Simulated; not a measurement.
# Run report: ErO, single-point calculation (part 1 of 3)

The run: single-point calculation of ErO (R-3m, 4 atoms in the cell). Method and program: DFT PBEsol+U+J, scalar-relativistic, plane waves, PAW, U = 4 eV, J = 0.9 eV on Er atom 1 f; U = 4 eV, J = 0.9 eV on Er atom 3 f, spin-polarised.

The structure was built on a prototype by a generator; it need not be a known phase. The run did not end well. It belongs to a series of runs on one base structure; here: site moments held.

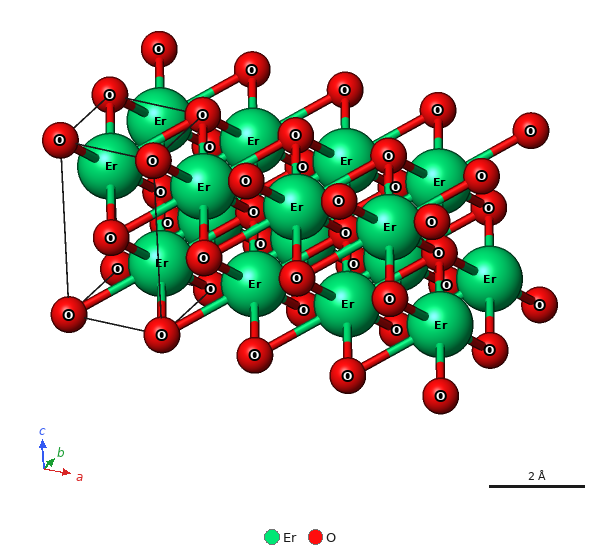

*The input geometry (ball-and-stick view of the reduced cell, repeated 4 × 2 × 1, seen slightly off an axis). An atom can appear more than once, as a periodic image.*

## Input file
```yaml
crystal:
  lattice:
    - [1.17051804, 0.67579891, 3.73468802]
    - [-1.17051804, 0.67579891, 3.73468802]
    - [0.0, -2.70319562, 7.46937604]
  atoms:
    - { symbol: Er, position: [0.5, 0.5, 0.25], spin: 0.77 }
    - { symbol: O, position: [0.0, 0.0, 0.0] }
    - { symbol: Er, position: [0.5, 0.5, 0.75], spin: 0.77 }
    - { symbol: O, position: [0.0, 0.0, 0.5] }
basis:
  ecutwfc: 420
  ecutrho_ratio: 4
kpoints:
  mp_grid: { grid: [9, 9, 5] }
hamiltonian:
  xc: pbesol
  hubbard:
    sites:
      - { site: 0, l: f, u: 4.0, j: 0.9 }
      - { site: 2, l: f, u: 4.0, j: 0.9 }
scf:
  occupations: { method: gaussian, width: 0.05 }
  lower_state_search: "off"
  max_iter: 150
output:
  forces: true
  stress: true
  eigenvalues: true
  populations: true
  hubbard: { sites: [{ site: 0, l: f }, { site: 2, l: f }] }
magnetization:
  spin_polarized: true
  spin_locking: { lock_spins: true }
```

Run as:
```bash
dft run input.yaml --threads 4 --pin off --max-ram 6144MiB --backend cpu --events-out ev --progress --plain --runs-dir out
```

## Log
```
Warning: output.stress: scf.convergence.dr2_threshold = 1e-7 eV (the SCF's general default) is looser than the 4e-10 eV advised for a printed stress (1e-10 eV for each atom of the cell: 4). What an SCF threshold leaves in a stress goes as its square root, and in the free energy as the threshold itself, and one threshold admits the most on a small cell: of the crystals measured, under no hybrid functional and no lock of the moments, on runs that ended without the residual-converged pass, on stresses that held no estimate of that error, the worst erred by over 100 MPa in a component at 1e-7 eV an atom and by under 5 at 1e-10. Set scf.convergence.dr2_threshold to 4e-10 eV or tighter. The threshold is an SCF's pass mark: one that does not reach it within its budget of iterations ends unconverged, or closes short of it on a stop that the run arms, and scf.convergence.dr2_threshold's page says what that costs each kind of run
Warning: output.stress: the lock of the moments that magnetization.spin_locking holds to the close lets an SCF meet its threshold on dr2 anywhere within the lock's freeze window, and the stress can move with the moments there: no threshold on dr2 bounds that. The window is the square root of the freeze energy over magnetization.spin_locking.lambda. Set magnetization.spin_locking.freeze_energy_tol to 1e-7 of magnetization.spin_locking.lambda or tighter (1e-7 eV at magnetization.spin_locking.lambda's default), and hold the SCF's own gates tight with it: the threshold on dr2 and, on a non-collinear run, whose gate on the magnetisation can be let go, scf.convergence.magnetization_residual_energy_tol, under 2e-7 eV over the cell's volume in cubic angstroms (a run under these bars is not thereby shown to hold its stress)
basis.fft_grid_basis auto: the FFT boxes are laid along the combinations [[1, -1, 0], [0, 1, 0], [-1, -1, 1]] of the cell's own vectors, 2.341, 3.972 and 4.055 Å long. The dense box has 16×27×30 points. Along the cell's own vectors, as sized, it would have 27×27×54, 3.04 times as many. Of the 8 symmetry operations that the crystal satisfies within crystal.symmetry.tolerance (time reversal apart; of a slab, those that keep its plane) the dense box along the cell's own vectors carries 8, and the one as laid loses 4 of those. basis.fft_grid_basis: typed keeps the cell's own vectors: state it where this run's energies or levels are differenced outside the engine with another run's, or held beside a run that keeps those vectors.
Er: projections on atomic orbitals take those of the free atom [Kr 4d10] 4f12 5s2 5p6 5d0 6s2, of charge +0.00 (hamiltonian.pseudopotentials.projection_atoms); the dataset's partial waves leave at most 1.3e-4 of an orbital's norm unspanned inside its sphere
O: projections on atomic orbitals take those of the free atom [He] 2s2 2p4, of charge +0.00 (hamiltonian.pseudopotentials.projection_atoms); the dataset's partial waves leave at most 1.9e-8 of an orbital's norm unspanned inside its sphere
band count auto-derived: 36, from the close of a first SCF at 35 (N_el = 56.0; filled up to band 28; 35 by the electrons, moments and atoms)
Engine: dft, aarch64-unknown-linux-gnu
Pseudopotentials: kind: paw
Pseudopotential: Er, paw, valence charge 22, recommended cutoff 420 eV (normal), Er.paw
Pseudopotential: O, paw, valence charge 6, recommended cutoff 420 eV (normal), O.paw
Functional definition: PBEsol
  exchange = pbesol_x
  correlation = pbesol_c
Crystal: 4 atoms, lattice volume = 35.451 Å³
Basis set: ecut = 420 eV, 685 PW (Γ), FFT grids on a1−a2, a2, −a1−a2+a3, exchange–correlation on 32×54×60 points (8 copies of the dense FFT grid, shifted against one another)
Bands: 35, of which v1, the nominal top of the filled ones, is band 28 counted from 1 (27 counted from 0)
Symmetry: 8 space group operations
Space group: R-3m (ITA 166), of the structure as read, at distance tolerance 3.3e-5 Å
Magnetic group: BNS 166.97 (UNI 1327), of the structure as read, at distance tolerance 3.3e-5 Å
k-points: 115 of 405
Non-local potential: Er, projectors of the file, l = 0: 3, l = 1: 2, l = 2: 2, l = 3: 3
Non-local potential: O, projectors of the file, l = 0: 2, l = 1: 2, l = 2: 1
PAW form: soft (Blöchl's): semilocal exchange-correlation on the pseudo side does not see the compensation charge
PAW frozen core: Er, regenerated for the run's functional, and the local potential with it (the file was generated under x = pbe(κ = 0.804, μ = 0.2195149727645171), c = pbe(β = 0.06672455060314922))
PAW frozen core: O, regenerated for the run's functional, and the local potential with it (the file was generated under x = pbe(κ = 0.804, μ = 0.2195149727645171), c = pbe(β = 0.06672455060314922))
PAW one-centre angular grid: Er, 590 points (default); XC on 64 Gauss nodes
PAW one-centre angular grid: O, 110 points (default); XC on 64 Gauss nodes
Initial density: superposition of atomic densities (chi_scale 0.1, normalization cell, long waves kept (reshape's long-wave potential 0.00 eV rms))
Starting moments: Σ|m| = 1.54 μB on 2 of 4 sites
Initial wavefunctions: pseudopotential atomic-orbital guess
Functional: x = pbesol(κ = 0.804, μ = 0.12345679012345678), c = pbesol(β = 0.046)
SCF iter   1: F=-24722.353111 eV  HF=-25093.575014 eV  |F-HF|=3.71e2  |Δ(HF+E_count)|=         —  Δρ=4.33e-1 (↑3.62e-1 ↓4.33e-1)  dr2=3.60e2  dr2_m=8.06e-1  M=0.488 μB ∫|m|=0.488 μB  β_m=0.30  ethr=3.10e-3  ⟨swp⟩=10.0  Hψ=49854  notcnv=0  defer=10
preconditioner: auto → Kerker (q_TF=auto, 2.944 Å⁻¹)  [metal: Δε(μ)=0.004 eV  Ē_g=13.296 eV  σ=0.050 eV  W_gap=0.05  n_scr=12 (ndim 8)  ℏωp=45.0 eV  f_vac=0.000  D(μ)=2.58/eV (n_scr^D=28)]
spin=Collinear: Kerker preconditioning applied to the charge; magnetization (m = ρ↑ − ρ↓) channel mixes plain (no charge-response kernel on spin).
SCF iter   2: F=-24800.522968 eV  HF=-25090.015583 eV  |F-HF|=2.89e2  |Δ(HF+E_count)|=    3.56e0  Δρ=7.98e-1 (↑1.81e-1 ↓7.98e-1)  dr2=1.76e2  dr2_m=4.17e1  M=7.060 μB ∫|m|=7.094 μB  β_m=0.14  ethr=3.10e-3  ⟨swp⟩=9.6  Hψ=38368  notcnv=0  defer=386
SCF iter   3: F=-25017.815123 eV  HF=-25062.338696 eV  |F-HF|=4.45e1  |Δ(HF+E_count)|=    2.77e1  Δρ=3.64e-1 (↑8.38e-2 ↓3.64e-1)  dr2=2.47e1  dr2_m=1.23e1  M=4.550 μB ∫|m|=4.565 μB  β_m=0.41  ethr=3.10e-3  ⟨swp⟩=8.2  Hψ=32524  notcnv=0  defer=324
SCF iter   4: F=-24999.709859 eV  HF=-25060.794654 eV  |F-HF|=6.11e1  |Δ(HF+E_count)|=    1.54e0  Δρ=3.18e-1 (↑1.30e-1 ↓3.18e-1)  dr2=5.89e1  dr2_m=1.07e1  M=-0.904 μB ∫|m|=1.025 μB  β_m=0.32  ethr=3.10e-3  ⟨swp⟩=6.7  Hψ=31308  notcnv=0  defer=299
SCF iter   5: F=-25019.037063 eV  HF=-25057.884096 eV  |F-HF|=3.88e1  |Δ(HF+E_count)|=    2.91e0  Δρ=2.27e-1 (↑7.74e-2 ↓2.27e-1)  dr2=3.57e1  dr2_m=4.22e0  M=0.059 μB ∫|m|=0.523 μB  β_m=0.51  ethr=3.10e-3  ⟨swp⟩=6.7  Hψ=18003  notcnv=0  defer=452
SCF iter   6: F=-25041.586249 eV  HF=-25057.962103 eV  |F-HF|=1.64e1  |Δ(HF+E_count)|=   7.80e-2  Δρ=2.09e-1 (↑7.78e-2 ↓2.09e-1)  dr2=1.73e1  dr2_m=2.91e0  M=3.377 μB ∫|m|=3.457 μB  β_m=0.21  ethr=3.10e-3  ⟨swp⟩=6.2  Hψ=21416  notcnv=0  defer=493
SCF iter   7: F=-25041.045407 eV  HF=-25060.002256 eV  |F-HF|=1.90e1  |Δ(HF+E_count)|=    2.04e0  Δρ=1.88e-1 (↑7.90e-2 ↓1.88e-1)  dr2=1.77e1  dr2_m=1.70e0  M=3.130 μB ∫|m|=3.190 μB  β_m=0.55  ethr=3.10e-3  ⟨swp⟩=4.6  Hψ=13918  notcnv=0  defer=363
SCF iter   8: F=-25055.681299 eV  HF=-25059.953829 eV  |F-HF|=4.27e0  |Δ(HF+E_count)|=   4.84e-2  Δρ=1.06e-1 (↑3.00e-2 ↓1.06e-1)  dr2=3.97e0  dr2_m=9.04e-1  M=2.800 μB ∫|m|=2.872 μB  β_m=0.58  ethr=3.10e-3  ⟨swp⟩=6.4  Hψ=24317  notcnv=0  defer=403
SCF iter   9: F=-25056.779761 eV  HF=-25059.545034 eV  |F-HF|=2.77e0  |Δ(HF+E_count)|=   4.09e-1  Δρ=8.78e-2 (↑1.96e-2 ↓8.78e-2)  dr2=2.62e0  dr2_m=6.82e-1  M=2.757 μB ∫|m|=2.841 μB  β_m=0.79  ethr=3.10e-3  ⟨swp⟩=4.8  Hψ=16245  notcnv=0  defer=384
SCF iter  10: F=-25056.800148 eV  HF=-25059.930301 eV  |F-HF|=3.13e0  |Δ(HF+E_count)|=   3.85e-1  Δρ=8.02e-2 (↑2.22e-2 ↓8.02e-2)  dr2=2.98e0  dr2_m=4.72e-1  M=2.707 μB ∫|m|=2.795 μB  β_m=0.64  ethr=3.10e-3  ⟨swp⟩=3.8  Hψ=12123  notcnv=0  defer=385
SCF iter  11: F=-25058.780983 eV  HF=-25059.705519 eV  |F-HF|=9.25e-1  |Δ(HF+E_count)|=   2.25e-1  Δρ=5.35e-2 (↑1.24e-2 ↓5.35e-2)  dr2=8.66e-1  dr2_m=2.71e-1  M=2.604 μB ∫|m|=2.707 μB  β_m=0.40  ethr=3.10e-3  ⟨swp⟩=3.6  Hψ=13689  notcnv=0  defer=414
SCF iter  12: F=-25058.539709 eV  HF=-25059.696300 eV  |F-HF|=1.16e0  |Δ(HF+E_count)|=   9.22e-3  Δρ=2.90e-2 (↑2.90e-2 ↓2.52e-2)  dr2=1.24e0  dr2_m=2.69e-2  M=2.250 μB ∫|m|=2.449 μB  β_m=0.64  ethr=1.55e-3  ⟨swp⟩=6.2  Hψ=22237  notcnv=0  defer=462
SCF iter  13: F=-25059.505938 eV  HF=-25059.632794 eV  |F-HF|=1.27e-1  |Δ(HF+E_count)|=   6.35e-2  Δρ=1.35e-2 (↑1.35e-2 ↓1.35e-2)  dr2=2.67e-1  dr2_m=9.07e-3  M=2.337 μB ∫|m|=2.543 μB  β_m=0.64  ethr=1.55e-3  ⟨swp⟩=3.8  Hψ=13880  notcnv=0  defer=398
SCF iter  14: F=-25059.703038 eV  HF=-25059.755308 eV  |F-HF|=5.23e-2  |Δ(HF+E_count)|=   1.23e-1  Δρ=1.07e-2 (↑3.84e-3 ↓1.07e-2)  dr2=8.10e-2  dr2_m=5.12e-3  M=2.308 μB ∫|m|=2.510 μB  β_m=0.59  ethr=4.77e-4  ⟨swp⟩=4.8  Hψ=15214  notcnv=0  defer=407
SCF iter  15: F=-25059.750501 eV  HF=-25059.751011 eV  |F-HF|=5.10e-4  |Δ(HF+E_count)|=   4.30e-3  Δρ=2.26e-3 (↑4.40e-4 ↓2.26e-3)  dr2=1.19e-3  dr2_m=3.49e-4  M=2.341 μB ∫|m|=2.512 μB  β_m=0.63  ethr=1.45e-4  ⟨swp⟩=3.8  Hψ=17222  notcnv=0  defer=427
SCF iter  16: F=-25059.745311 eV  HF=-25059.745375 eV  |F-HF|=6.40e-5  |Δ(HF+E_count)|=   5.64e-3  Δρ=8.00e-4 (↑3.66e-4 ↓8.00e-4)  dr2=1.58e-4  dr2_m=6.26e-5  M=2.349 μB ∫|m|=2.514 μB  β_m=0.81  ethr=2.13e-6  ⟨swp⟩=4.2  Hψ=23763  notcnv=0  defer=424
SCF iter  17: F=-25059.749881 eV  HF=-25059.749981 eV  |F-HF|=9.96e-5  |Δ(HF+E_count)|=   4.61e-3  Δρ=5.62e-4 (↑5.62e-4 ↓2.84e-4)  dr2=7.21e-5  dr2_m=4.19e-5  M=2.341 μB ∫|m|=2.509 μB  β_m=0.90  ethr=2.82e-7  ⟨swp⟩=3.2  Hψ=16587  notcnv=0  defer=424
SCF iter  18: F=-25059.746489 eV  HF=-25059.746869 eV  |F-HF|=3.80e-4  |Δ(HF+E_count)|=   3.11e-3  Δρ=4.52e-4 (↑4.49e-4 ↓4.52e-4)  dr2=3.39e-4  dr2_m=1.47e-6  M=2.340 μB ∫|m|=2.508 μB  β_m=0.77  ethr=1.29e-7  ⟨swp⟩=3.2  Hψ=16938  notcnv=0  defer=424
SCF iter  19: F=-25059.746877 eV  HF=-25059.746923 eV  |F-HF|=4.60e-5  |Δ(HF+E_count)|=   5.42e-5  Δρ=1.70e-4 (↑1.70e-4 ↓1.55e-4)  dr2=5.10e-5  dr2_m=3.73e-7  M=2.340 μB ∫|m|=2.508 μB  β_m=0.89  ethr=1.29e-7  ⟨swp⟩=2.7  Hψ=11878  notcnv=0  defer=424
SCF iter  20: F=-25059.746715 eV  HF=-25059.746721 eV  |F-HF|=6.10e-6  |Δ(HF+E_count)|=   2.01e-4  Δρ=1.37e-4 (↑5.97e-5 ↓1.37e-4)  dr2=8.32e-6  dr2_m=7.95e-7  M=2.339 μB ∫|m|=2.508 μB  β_m=0.94  ethr=9.11e-8  ⟨swp⟩=2.3  Hψ=11507  notcnv=0  defer=424
SCF iter  21: F=-25059.746663 eV  HF=-25059.746683 eV  |F-HF|=2.00e-5  |Δ(HF+E_count)|=   3.81e-5  Δρ=1.18e-4 (↑1.18e-4 ↓1.12e-4)  dr2=1.63e-5  dr2_m=2.25e-7  M=2.337 μB ∫|m|=2.507 μB  β_m=0.96  ethr=1.49e-8  ⟨swp⟩=3.4  Hψ=16400  notcnv=0  defer=424
SCF iter  22: F=-25059.746402 eV  HF=-25059.746403 eV  |F-HF|=1.26e-6  |Δ(HF+E_count)|=   2.80e-4  Δρ=4.58e-5 (↑3.46e-5 ↓4.58e-5)  dr2=2.15e-6  dr2_m=6.48e-8  M=2.336 μB ∫|m|=2.507 μB  β_m=0.98  ethr=1.49e-8  ⟨swp⟩=2.9  Hψ=15077  notcnv=0  defer=424
SCF iter  23: F=-25059.746416 eV  HF=-25059.746425 eV  |F-HF|=9.91e-6  |Δ(HF+E_count)|=   2.23e-5  Δρ=9.20e-5 (↑6.25e-5 ↓9.20e-5)  dr2=6.80e-6  dr2_m=1.69e-7  M=2.336 μB ∫|m|=2.506 μB  β_m=0.89  ethr=3.85e-9  ⟨swp⟩=3.5  Hψ=17173  notcnv=0  defer=424  recentre
SCF iter  24: F=-25059.746436 eV  HF=-25059.746442 eV  |F-HF|=6.39e-6  |Δ(HF+E_count)|=   1.65e-5  Δρ=6.69e-5 (↑6.69e-5 ↓6.47e-5)  dr2=4.49e-6  dr2_m=4.52e-8  M=2.337 μB ∫|m|=2.507 μB  β_m=0.75  ethr=3.85e-9  ⟨swp⟩=3.4  Hψ=17794  notcnv=0  defer=424
SCF iter  25: F=-25059.746278 eV  HF=-25059.746288 eV  |F-HF|=9.64e-6  |Δ(HF+E_count)|=   1.54e-4  Δρ=9.54e-5 (↑6.03e-5 ↓9.54e-5)  dr2=9.29e-6  dr2_m=2.28e-7  M=2.337 μB ∫|m|=2.507 μB  β_m=0.28  ethr=3.85e-9  ⟨swp⟩=2.7  Hψ=13258  notcnv=0  defer=424
SCF iter  26: F=-25059.746409 eV  HF=-25059.746409 eV  |F-HF|=3.62e-7  |Δ(HF+E_count)|=   1.21e-4  Δρ=3.03e-5 (↑1.92e-5 ↓3.03e-5)  dr2=6.04e-7  dr2_m=4.63e-8  M=2.337 μB ∫|m|=2.507 μB  β_m=0.38  ethr=3.85e-9  ⟨swp⟩=2.0  Hψ=11103  notcnv=0  defer=424
SCF iter  27: F=-25059.746476 eV  HF=-25059.746476 eV  |F-HF|=9.44e-8  |Δ(HF+E_count)|=   6.73e-5  Δρ=1.07e-5 (↑8.94e-6 ↓1.07e-5)  dr2=5.71e-8  dr2_m=2.00e-8  M=2.338 μB ∫|m|=2.507 μB  β_m=0.79  ethr=1.79e-10  ⟨swp⟩=21.5  Hψ=96607  notcnv=0
SCF iter  28: F=-25059.746453 eV  HF=-25059.746453 eV  |F-HF|=3.39e-8  |Δ(HF+E_count)|=   2.37e-5  Δρ=1.38e-5 (↑1.38e-5 ↓7.43e-6)  dr2=1.19e-7  dr2_m=1.62e-8  M=2.338 μB ∫|m|=2.507 μB  β_m=0.90  ethr=1.02e-10  ⟨swp⟩=11.6  Hψ=60488  notcnv=0
SCF iter  29: F=-25059.746481 eV  HF=-25059.746481 eV  |F-HF|=2.64e-7  |Δ(HF+E_count)|=   2.84e-5  Δρ=1.69e-5 (↑1.69e-5 ↓1.34e-5)  dr2=2.38e-7  dr2_m=1.46e-8  M=2.338 μB ∫|m|=2.507 μB  β_m=0.95  ethr=1.02e-10  ⟨swp⟩=3.1  Hψ=15739  notcnv=0
SCF iter  30: F=-25059.746499 eV  HF=-25059.746499 eV  |F-HF|=9.18e-8  |Δ(HF+E_count)|=   1.79e-5  Δρ=1.48e-5 (↑6.33e-6 ↓1.48e-5)  dr2=1.12e-7  dr2_m=1.77e-8  M=2.338 μB ∫|m|=2.507 μB  β_m=0.97  ethr=1.02e-10  ⟨swp⟩=3.0  Hψ=16442  notcnv=0
SCF iter  31: F=-25059.746517 eV  HF=-25059.746517 eV  |F-HF|=1.00e-8  |Δ(HF+E_count)|=   1.83e-5  Δρ=5.95e-6 (↑5.01e-6 ↓5.95e-6)  dr2=1.72e-9  dr2_m=8.75e-9  M=2.338 μB ∫|m|=2.507 μB  ethr=1.02e-10  ⟨swp⟩=9.8  Hψ=51098  notcnv=0
Constraint outer step 1 at iter 31: max|Δm| = 3.37e-1 μB  λ_eff = 1.000 eV/μB²  [c0 t0: gradient δμ = +6.730e-1 eV/μB]
Mixer restart at iter 31: flushing history
SCF iter  32: F=-25057.501488 eV  HF=-25060.068150 eV  |F-HF|=2.57e0  |Δ(HF+E_count)|=         —  Δρ=1.13e-1 (↑5.02e-2 ↓1.13e-1)  dr2=2.78e0  dr2_m=1.83e0  M=0.747 μB ∫|m|=1.676 μB  β_m=0.97  ethr=3.07e-12  ⟨swp⟩=15.7  Hψ=89102  notcnv=1
SCF iter  33: F=-25026.104611 eV  HF=-25065.356044 eV  |F-HF|=3.93e1  |Δ(HF+E_count)|=    5.29e0  Δρ=2.17e-1 (↑9.48e-2 ↓2.17e-1)  dr2=2.53e1  dr2_m=2.09e0  M=2.694 μB ∫|m|=2.826 μB  β_m=0.00  ethr=3.10e-3  ⟨swp⟩=7.7  Hψ=28038  notcnv=0  defer=518  recentre
SCF iter  34: F=-25057.464381 eV  HF=-25060.058343 eV  |F-HF|=2.59e0  |Δ(HF+E_count)|=    5.30e0  Δρ=1.13e-1 (↑4.97e-2 ↓1.13e-1)  dr2=2.81e0  dr2_m=1.82e0  M=0.745 μB ∫|m|=1.679 μB  β_m=0.00  ethr=3.10e-3  ⟨swp⟩=7.3  Hψ=29658  notcnv=0  defer=496
SCF iter  35: F=-25057.519482 eV  HF=-25060.062670 eV  |F-HF|=2.54e0  |Δ(HF+E_count)|=   4.33e-3  Δρ=1.12e-1 (↑4.99e-2 ↓1.12e-1)  dr2=2.75e0  dr2_m=1.81e0  M=0.753 μB ∫|m|=1.680 μB  β_m=0.00  ethr=3.10e-3  ⟨swp⟩=2.6  Hψ=11444  notcnv=0  defer=358
SCF iter  36: F=-25057.575919 eV  HF=-25060.062039 eV  |F-HF|=2.49e0  |Δ(HF+E_count)|=   6.31e-4  Δρ=1.11e-1 (↑5.01e-2 ↓1.11e-1)  dr2=2.70e0  dr2_m=1.80e0  M=0.756 μB ∫|m|=1.682 μB  β_m=0.00  ethr=3.10e-3  ⟨swp⟩=1.6  Hψ=11014  notcnv=0  defer=327
SCF iter  37: F=-25057.475066 eV  HF=-25060.066933 eV  |F-HF|=2.59e0  |Δ(HF+E_count)|=   4.89e-3  Δρ=1.13e-1 (↑5.08e-2 ↓1.13e-1)  dr2=2.79e0  dr2_m=1.86e0  M=0.731 μB ∫|m|=1.672 μB  β_m=0.00  ethr=3.10e-3  ⟨swp⟩=1.3  Hψ=8372  notcnv=0  defer=327
SCF iter  38: F=-25056.704052 eV  HF=-25060.084210 eV  |F-HF|=3.38e0  |Δ(HF+E_count)|=   1.73e-2  Δρ=1.21e-1 (↑5.15e-2 ↓1.21e-1)  dr2=3.51e0  dr2_m=2.02e0  M=0.659 μB ∫|m|=1.631 μB  β_m=0.00  ethr=3.10e-3  ⟨swp⟩=1.7  Hψ=8607  notcnv=0  defer=327
SCF iter  39: F=-25056.990595 eV  HF=-25060.063331 eV  |F-HF|=3.07e0  |Δ(HF+E_count)|=   2.09e-2  Δρ=1.16e-1 (↑5.05e-2 ↓1.16e-1)  dr2=3.22e0  dr2_m=1.87e0  M=0.710 μB ∫|m|=1.654 μB  β_m=0.00  ethr=3.10e-3  ⟨swp⟩=1.1  Hψ=7885  notcnv=0  defer=327
SCF iter  40: F=-25058.212181 eV  HF=-25059.960864 eV  |F-HF|=1.75e0  |Δ(HF+E_count)|=   1.02e-1  Δρ=9.21e-2 (↑4.36e-2 ↓9.21e-2)  dr2=1.90e0  dr2_m=1.25e0  M=0.980 μB ∫|m|=1.771 μB  β_m=0.01  ethr=3.10e-3  ⟨swp⟩=1.2  Hψ=7893  notcnv=0  defer=327
SCF iter  41: F=-25059.666654 eV  HF=-25059.656845 eV  |F-HF|=9.81e-3  |Δ(HF+E_count)|=   3.04e-1  Δρ=2.00e-2 (↑2.00e-2 ↓1.89e-2)  dr2=2.98e-2  dr2_m=9.44e-2  M=1.806 μB ∫|m|=2.219 μB  β_m=0.04  ethr=3.10e-3  ⟨swp⟩=3.1  Hψ=9216  notcnv=0  defer=328
```

The run behind this (4 atoms in its input) lasted 91 s of wall time on 4 threads of Arm Neoverse V1, with a peak memory of 0.53 GiB. The host was shared with other jobs. The program was a development build.
